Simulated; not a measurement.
# Minibands of SnSe2/MgBr2 superlattices, part 2 of 5

How do the layer thicknesses change the gap of SnSe2/MgBr2? The crystals are SnSe2 1T layers and MgBr2 1T layers, on a common net of side 3.835 Å (-0.1 % and +0.1 % against typed lattice constants near PBE's). Layer spacings come from each crystal relaxed along the normal on that net, and the joins take the mean spacing. The stacks are then relaxed. The first steps treat the bulk crystals alone. r2SCAN has lattice constants of its own, so the true strain differs.

r2SCAN+D3(BJ) DFT, plane waves, PAW files (the session's first sound run).

So far, gap on the k-mesh (eV): step 3 (the bulk crystal and its band edges, strain -0.0013 …) 1.05.

## (4) Relaxing along the normal, strain 0.0013, crystal MgBr2 1T layers

This step: r2SCAN+D3(BJ) DFT, plane waves, PAW files.

System of this step: MgBr2. The structure is trigonal, space group P-3m1 (No. 164). The conventional cell has a = 3.835 Å, b = 3.835 Å, c = 6.260 Å, α = 90.00°, β = 90.00°, γ = 120.00°. Br has 3 Mg at 2.67 Å nearest. Mg has 6 Br at 2.67 Å nearest. Farther neighbours and most contacts between anions are not listed.

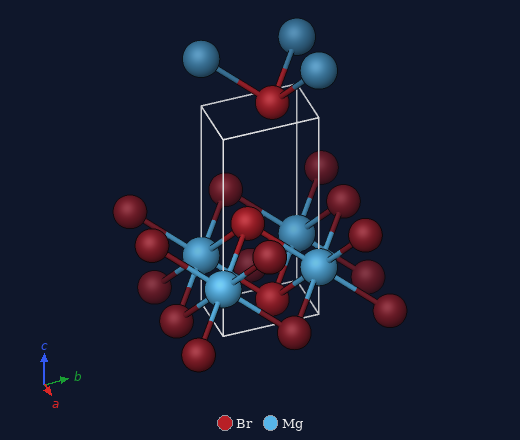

The cell of this step (bromine red, magnesium blue). Some periodic images of atoms are drawn too.

The crystal is held to the common net and relaxed along the normal.

Contents of input.yaml:

```yaml
crystal:
  lattice:
    - [3.835, 0.0, 0.0]
    - [-1.9175, 3.3212074235, 0.0]
    - [0.0, 0.0, 6.26]
  atoms:
    - { symbol: Br, position: [0.3333333333, 0.6666666667, 0.0] }
    - { symbol: Mg, position: [0.0, 0.0, 0.2396166134] }
    - { symbol: Br, position: [0.6666666667, 0.3333333333, 0.4792332268] }
kpoints:
  mp_grid: { grid: [8, 8, 4] }
scf:
  occupations: { method: fixed }
  max_iter: 120
hamiltonian:
  xc: r2scan
  dispersion: d3bj
output: {}
relax:
  f_tol: 0.01
  max_steps: 40
  cell: { fix: [a, b, angles] }
```

Launch:

```console
$ dft run input.yaml --threads 4 --pin off --max-ram 10240MiB --backend cpu --events-out ev --progress --plain --runs-dir out
```

Numbers of over 12 decimals in the logs are rounded to 6 here.

The program printed:

```text
[...]
Crystal: 3 atoms, lattice volume = 79.733 Å³
Basis set: ecut = 500 eV, 1985 PW (Γ), exchange–correlation on 120×120×192 points (64 copies of the dense FFT grid, shifted against one another)
Bands: 16, of which v1, the nominal top of the filled ones, is band 12 counted from 1 (11 counted from 0)
Symmetry: 12 space group operations
[...]
k-points: 35 of 256
[...]
SCF iter   1: F=—  HF=-7517.592740 eV  |F-HF|=—  |Δ(HF+E_count)|=         —  Δρ=4.57e-3  dr2=1.84e-2  dr2_τ=7.38e-3  ethr=1.77e-3  ⟨swp⟩=5.7  Hψ=2833  notcnv=0  defer=66
[...]
SCF iter   6: F=-7517.627984 eV  HF=-7517.627984 eV  |F-HF|=5.35e-9  |Δ(HF+E_count)|=   1.83e-7  Δρ=3.16e-6  dr2=6.54e-9  dr2_τ=2.85e-10  ethr=4.17e-10  ⟨swp⟩=5.0  Hψ=2163  notcnv=0
SCF 1 converged in 6 iterations: F = -7517.627984 eV  dr2 = 6.54e-9
[...]
relax step   1: F+E_penalty+E_count = -7517.62798414 eV  Δ(F+E_penalty+E_count) = +0.000e0 eV  max|allowed force component| = 3.757e-2 eV/Å  Δτ_max = 0.0000 Å  P = -0.231 GPa  Ω = 79.733 Å³  fix = [a, b, alpha, beta, gamma]  reactions: a -0.260, b -0.260 GPa  (6 SCF iters, dr2 threshold 1.00e-7 eV, accepted)
Crystal: 3 atoms, lattice volume = 79.829 Å³
[...]
SCF iter   5: F=-7517.627778 eV  HF=-7517.627778 eV  |F-HF|=8.07e-9  |Δ(HF+E_count)|=   2.11e-7  Δρ=2.74e-6  dr2=4.66e-9  dr2_τ=1.26e-9  ethr=3.68e-10  ⟨swp⟩=5.0  Hψ=2057  notcnv=0
SCF 2 converged in 5 iterations: F = -7517.627778 eV  dr2 = 4.66e-9
relax step   2: F+E_penalty+E_count = -7517.62777753 eV  Δ(F+E_penalty+E_count) = +2.066e-4 eV  max|allowed force component| = 5.232e-2 eV/Å  Δτ_max = 0.0144 Å  P = +0.044 GPa  Ω = 79.829 Å³  energy of the carried Pulay correction = -1.517e-5 eV  fix = [a, b, alpha, beta, gamma]  (5 SCF iters, dr2 threshold 8.82e-8 eV, rejected (line search))
Crystal: 3 atoms, lattice volume = 79.771 Å³
[...]
SCF iter   7: F=-7517.628183 eV  HF=-7517.628183 eV  |F-HF|=7.28e-12  |Δ(HF+E_count)|=  2.43e-10  Δρ=6.99e-8  dr2=3.16e-12  dr2_τ=1.25e-13  ethr=1.00e-12  ⟨swp⟩=7.0  Hψ=2782  notcnv=0
SCF 3 converged in 7 iterations: F = -7517.628183 eV  dr2 = 3.16e-12
relax step   3: F+E_penalty+E_count = -7517.62818343 eV  Δ(F+E_penalty+E_count) = -1.993e-4 eV  max|allowed force component| = 1.626e-4 eV/Å  Δτ_max = 0.0060 Å  P = -0.117 GPa  Ω = 79.771 Å³  energy of the carried Pulay correction = -5.958e-6 eV  fix = [a, b, alpha, beta, gamma]  reactions: a -0.174, b -0.174 GPa  (7 SCF iters, accepted)
[...]
SCF iter   1: F=—  HF=-7517.628185 eV  |F-HF|=—  |Δ(HF+E_count)|=         —  Δρ=9.11e-7  dr2=3.97e-10  dr2_τ=8.65e-11  ethr=2.59e-7  ⟨swp⟩=3.3  Hψ=4368  notcnv=0  defer=70
eigensolver tolerance schedule: the retry pair's looser diagonalisation over-reported the residual by 156347.67 of it (diagonalisation noise at an unbounded share of the residual, at the tolerance the schedule requests for it); recorded, not acted on — ethr = c·dr2/N_el stays at c = 1.0e-1
[...]
SCF iter   2: F=—  HF=-7517.628186 eV  |F-HF|=—  |Δ(HF+E_count)|=   1.75e-6  Δρ=4.80e-7  dr2=1.12e-10  dr2_τ=5.39e-11  ethr=1.65e-12  ⟨swp⟩=4.2  Hψ=1661  notcnv=0  defer=69
[...]
SCF iter   4: F=-7517.628186 eV  HF=-7517.628186 eV  |F-HF|=9.09e-13  |Δ(HF+E_count)|=  6.37e-12  Δρ=8.71e-8  dr2=4.07e-12  dr2_τ=7.12e-13  ethr=1.00e-12  ⟨swp⟩=6.0  Hψ=2588  notcnv=0
SCF 4 converged in 4 iterations: F = -7517.628186 eV  dr2 = 4.07e-12
relax step   4: F+E_penalty+E_count = -7517.62818648 eV  Δ(F+E_penalty+E_count) = -3.047e-6 eV  max|allowed force component| = 1.598e-4 eV/Å  Δτ_max = 0.0000 Å  P = -0.117 GPa  Ω = 79.771 Å³  fix = [a, b, alpha, beta, gamma]  reactions: a -0.174, b -0.174 GPa  stress off target by 1.62e-3 GPa on what of the cell is left free  SCF on the basis re-selected at this cell (its energy is not comparable with the rows above)  (4 SCF iters)
[...]
SCF converged after 4 iterations
Free energy (F): -7517.628186 eV
[...]
Internal energy: -7517.628186 eV  (E = F + TS)
E sigma→0 (E₀):  -7517.628186 eV
Fermi energy:    2.370248 eV
[...]
--- Forces (eV/Å), atoms counted from 1 ---
  atom   1  Br     0.00000000     0.00000000     0.00015975
  atom   2  Mg    -0.00000000    -0.00000000     0.00000000
  atom   3  Br    -0.00000000    -0.00000000    -0.00015975
  max |Σ_I F_I| component: 2.71e-20 eV/Å
--- Stress (GPa, compression-positive) ---
       -0.174254       0.000000      -0.000000
        0.000000      -0.174254      -0.000000
       -0.000000      -0.000000      -0.001625
  P = ⅓ Tr σ = -0.1167 GPa (-1.167 kbar)
--- Relaxed structure (3 steps of the walk, 2 accepted, 1 SCFs on fresh bases) ---
[...]
cell:  # Å, volume = 79.7705 Å³
    - [3.835000, 0, 0]
    - [-1.917500, 3.321207, 0]
    - [0, 0, 6.262982]
  atoms:
    - { symbol: Br, position: [0.333333, 0.666667, 0.000955423] }
    - { symbol: Mg, position: [0, 0, 0.239617] }
    - { symbol: Br, position: [0.666667, 0.333333, 0.478278] }
```

Wall time 6.1 s (4 threads of Arm Neoverse V2, shared host); peak memory 0.56 GiB.

Relaxation path:

| step | energy less that of the first step (eV) | largest force component (eV/Å) | pressure (GPa) | volume (Å³) |
| --- | --- | --- | --- | --- |
| 1 | 0.0000 | 0.0376 | -0.23 | 79.73 |
| 2 | 0.0002 | 0.0523 | 0.04 | 79.83 |
| 3 | -0.0002 | 0.0002 | -0.12 | 79.77 |
| 4* | -0.0002 | 0.0002 | -0.12 | 79.77 |

Relaxation steps marked * repeat the geometry before them on a plane-wave basis chosen anew for their cell, so energy and pressure can jump there. Relaxation step 2 was tried and not accepted.

The run keeps the 12 symmetry operations that it works with, so distortions that break them were not tested.

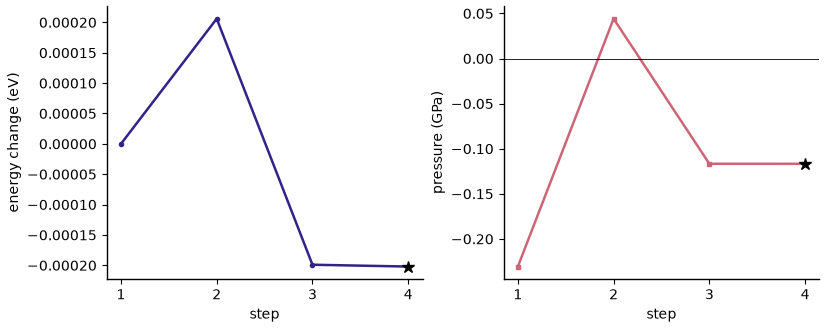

Energy and pressure along the relaxation. Stars mark steps on a basis chosen anew.

| conventional cell, symmetrised | before | after | change |
| --- | --- | --- | --- |
| a (Å) | 3.835 | 3.835 | -0.0 % |
| b (Å) | 3.835 | 3.835 | -0.0 % |
| c (Å) | 6.260 | 6.263 | +0.0 % |
| volume (Å³/atom) | 26.58 | 26.59 | +0.0 % |

The relaxed structure:

```xyz
3
Lattice="3.8350 0.0000 0.0000 -1.9175 3.3212 0.0000 0.0000 0.0000 6.2630" Properties=species:S:1:pos:R:3 pbc="T T T"
Br    0.0000    2.2141    0.0060
Mg    0.0000    0.0000    1.5007
Br    1.9175    1.1071    2.9954
```

Numbers from this step:

| Property | Result |
| --- | --- |
| free energy | -7517.6282 eV |
| Fermi energy | 2.370 eV |
| pressure | -0.1167 GPa |

The cell grew by 0.0 % in volume. First to last step the energy falls by 0.000 eV, across changes of basis; the largest move, 0.006 Å, is that of Br3 and 1 other atom alike.

## (5) The bulk crystal and its band edges, strain 0.0013, crystal MgBr2 1T layers

This step: r2SCAN DFT, plane waves, PAW files.

The band edges of the next crystal.

Contents of input.yaml:

```yaml
crystal:
  lattice:
    - [3.835, 0.0, 0.0]
    - [-1.9175, 3.3212074235, 0.0]
    - [0.0, 0.0, 6.2629818149]
  atoms:
    - { symbol: Br, position: [0.3333333333, 0.6666666667, 0.0009554235] }
    - { symbol: Mg, position: [0.0, 0.0, 0.2396166134] }
    - { symbol: Br, position: [0.6666666667, 0.3333333333, 0.4782778033] }
kpoints:
  mp_grid: { grid: [8, 8, 4] }
  band_path: { path: [VBM, CBM], npoints: 24 }
scf:
  occupations: { method: fixed }
  max_iter: 120
hamiltonian:
  xc: r2scan
output:
  eigenvalues: true
checkpoint:
  write: MgBr2.run
  compress: false
  write_wavefunctions: false
```

The program printed:

```text
[...]
Crystal: 3 atoms, lattice volume = 79.771 Å³
Basis set: ecut = 500 eV, 1985 PW (Γ), exchange–correlation on 120×120×192 points (64 copies of the dense FFT grid, shifted against one another)
Bands: 16, of which v1, the nominal top of the filled ones, is band 12 counted from 1 (11 counted from 0)
Symmetry: 12 space group operations
[...]
k-points: 35 of 256
[...]
SCF iter   1: F=—  HF=-7517.227242 eV  |F-HF|=—  |Δ(HF+E_count)|=         —  Δρ=4.56e-3  dr2=1.83e-2  dr2_τ=7.45e-3  ethr=1.77e-3  ⟨swp⟩=5.7  Hψ=2823  notcnv=0  defer=66
[...]
SCF iter   6: F=-7517.262927 eV  HF=-7517.262927 eV  |F-HF|=5.34e-9  |Δ(HF+E_count)|=   1.82e-7  Δρ=3.12e-6  dr2=6.32e-9  dr2_τ=2.74e-10  ethr=4.17e-10  ⟨swp⟩=6.3  Hψ=2405  notcnv=0
SCF 1 converged in 6 iterations: F = -7517.262927 eV  dr2 = 6.32e-9
[...]
SCF converged after 6 iterations
Free energy (F): -7517.262927 eV
[...]
Internal energy: -7517.262927 eV  (E = F + TS)
E sigma→0 (E₀):  -7517.262927 eV
Fermi energy:    2.370276 eV
[...]
--- Band table (eV; the first three rows and the last of 35) ---
  k-point 0: bands = [... 8 lower, 1.7336, 2.1694, 2.1694, 2.3703, 7.5491, 9.0004, 11.9427, 11.9427]
  k-point 1: bands = [... 8 lower, 1.7700, 1.7816, 2.1306, 2.1306, 8.1115, 9.0496, 11.8399, 11.8399]
  k-point 2: bands = [... 8 lower, 1.8167, 1.8167, 2.0814, 2.0814, 8.7435, 9.0317, 11.7587, 11.7587]
  k-point 34: bands = [... 8 lower, -0.1180, 0.4238, 1.7462, 1.8171, 9.5856, 10.4632, 10.7429, 12.3908]
```

Wall time 3.7 s (4 threads); peak memory 0.48 GiB; 13 s of CPU time.

This step gave:

| Item | Value |
| --- | --- |
| free energy | -7517.2629 eV |
| gap on the k-mesh | 5.179 eV |
| gap on path | 5.179 eV, by band count; negative where bands overlap |
| edge places on path | 0, 0 1/A along the path |

Levels at VBM (eV): -3.45, -0.64, -0.64, -0.20, -0.20, 0.00, 5.18, 6.63.

The searched edges give 5.18 eV, as on the mesh.

(Part 2 of 5 ends here.)

[Logs are printed without paths, hosts, clocks, repeated set-up lines and the standing remarks that a program may print on its own settings, such as how far it seeks lower states.]

[Hosts, paths, dates, database ids (printed as entryN), source tags and the programs' standing remarks are cut or masked in the printed files.]
